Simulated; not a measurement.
## Electronic structure of AlBH$_{4}$S in real space

The calculation's input:

```
crystal:
  periodic: [false, false, false]
  atoms:
    - {symbol: B, position_ang: [-1.424116, 0.265100, -0.512658]}
    - {symbol: S, position_ang: [-0.039856, 1.333734, -0.145957]}
    - {symbol: Al, position_ang: [1.430555, -0.182695, 0.486692]}
    - {symbol: H, position_ang: [-1.350297, -0.919122, -0.379970]}
    - {symbol: H, position_ang: [-2.427033, 0.785191, -0.896431]}
    - {symbol: H, position_ang: [1.018320, -1.705542, 0.487813]}
    - {symbol: H, position_ang: [2.853627, 0.355333, 0.915012]}
basis:
  gaussian: {orbitals: def2-TZVPP}
hamiltonian: {xc: pbe0, dispersion: d4}
output: {orbitals: {seedname: orbitals}}
```

Command:

```sh
dft run in.yaml --threads 2 --pin off --events-out ev --progress --plain --max-ram 4352MiB
```

Geometry: PBE0-D4/def2-TZVP.

Computed with RKS PBE0-D4/def2-TZVPP.

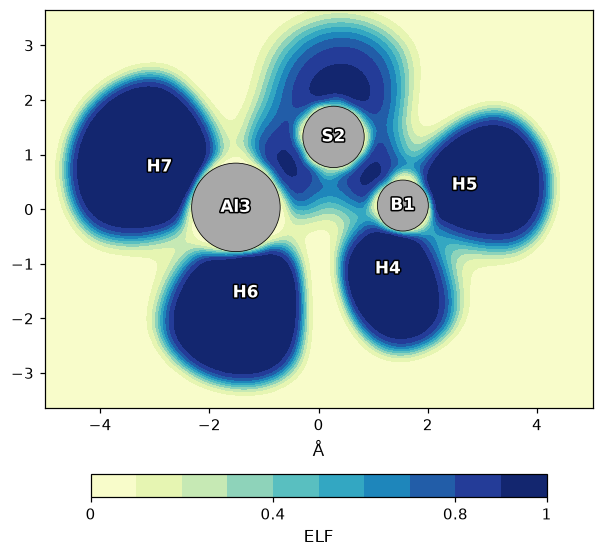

Figure 1. ELF on the molecular plane. Grey discs cover the atomic cores.

Question: Read the bonding off the picture.

Answer:
- Atoms in the plane: B, S, Al and H.
- B–S (1.79 Å): the ELF peaks at about 0.90 between the atoms: localised, covalent bonding.
- Al–S (2.20 Å): the ELF peaks at about 0.90 in the valence shell of S, 1.0 Å from its nucleus, and is about 0.90 at the midpoint.
- B–H (1.19 Å): the ELF climbs to about 1 towards the hydrogen, as it does in any bond to H (a covalent bond by its length).
- Al–H (1.58 Å): the ELF climbs to about 1 towards the hydrogen.
- The ELF also peaks beside S2, away from the bonds: lone-pair regions.

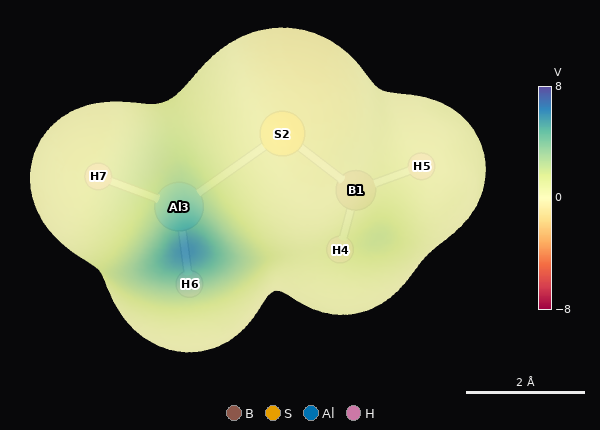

Figure 2. The electrostatic potential painted on the density surface at 0.004 e/bohr³, seen at a tilt; the colour scale runs from red (negative) to blue (positive).

Question: Where is the surface potential most negative and most positive?

Answer: The most negative region (about −0.4 V, or −9 kcal/mol for a unit charge) lies over S2, the most positive (about +5.9 V, or +136 kcal/mol for a unit charge) over Al3.

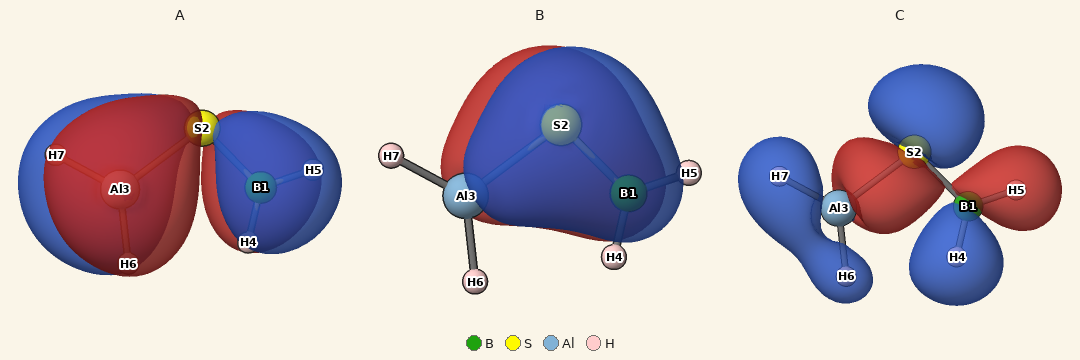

Figure 3. Three frontier orbitals at ±0.06 Å⁻³ᐟ² (blue and red are the two phases), in no order.

Question: Order the three orbitals by energy and name them.

Answer: B is the HOMO−1 (−8.57 eV). It lies mainly on S2 (about 75 %) and B1 (about 15 %); it changes sign across the molecular plane (π type). C is the HOMO (−8.19 eV). It lies mainly on S2 (about 50 %), Al3 (about 15 %), B1 (about 10 %), H4 (about 10 %) and H5 (about 10 %); it is symmetric in the molecular plane (an in-plane orbital: σ, lone-pair or in-plane π type). A is the LUMO (−1.89 eV). By Hirshfeld shares it lies mainly on Al3 (about 50 %), B1 (about 25 %) and S2 (about 10 %); it changes sign across the molecular plane (π type); π-antibonding (a node) across B1–S2.

Question: What is the HOMO–LUMO gap?

Answer: 6.30 eV between the orbital energies.

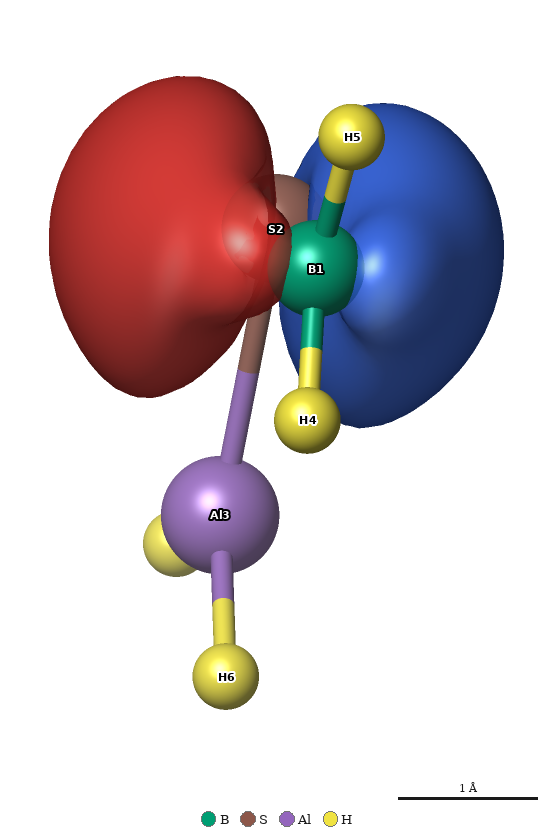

Figure 4. The HOMO−1 at ±0.15 Å⁻³ᐟ² (red and blue are the two phases), seen at an oblique angle.

Question: What is the character of this orbital?

Answer: It lies mainly on S2 (about 75 %) and B1 (about 15 %); it changes sign across the molecular plane (π type). Its energy is −8.57 eV.

The PBE0-D4/def2-TZVPP single point behind this (7 atoms in its input) took 2.1 s of wall time on 2 threads of Arm Neoverse V1. The host was shared, and the program was a development build.
